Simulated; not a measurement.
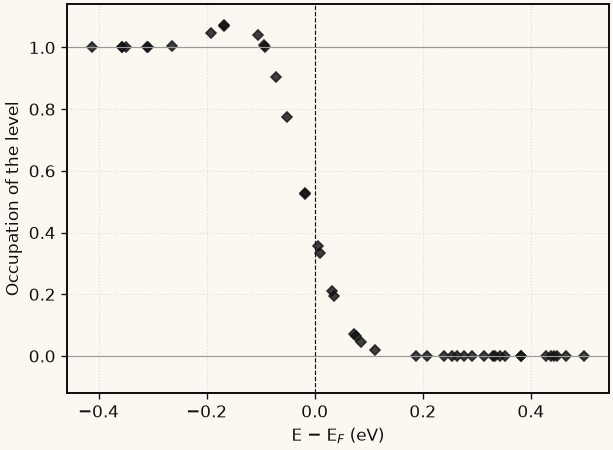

Occupations of the one-electron levels of the k mesh against their energy, from a run on Cs, space group P6_3/mmc (No. 194), 2 atoms in the cell, with the program.

Name the smearing function and its width.

Answer. cold (Marzari-Vanderbilt) smearing with a width of 0.1 eV. The occupations overshoot 1 below the Fermi level (up to 1.07) but never turn negative, and they are not symmetric about it.

Cost: the run behind this (2 atoms in its input) needed 13 s of wall time on one thread of Intel Xeon Platinum 8375C (Ice Lake). The host was shared, so the time is rough. The program was a development build.
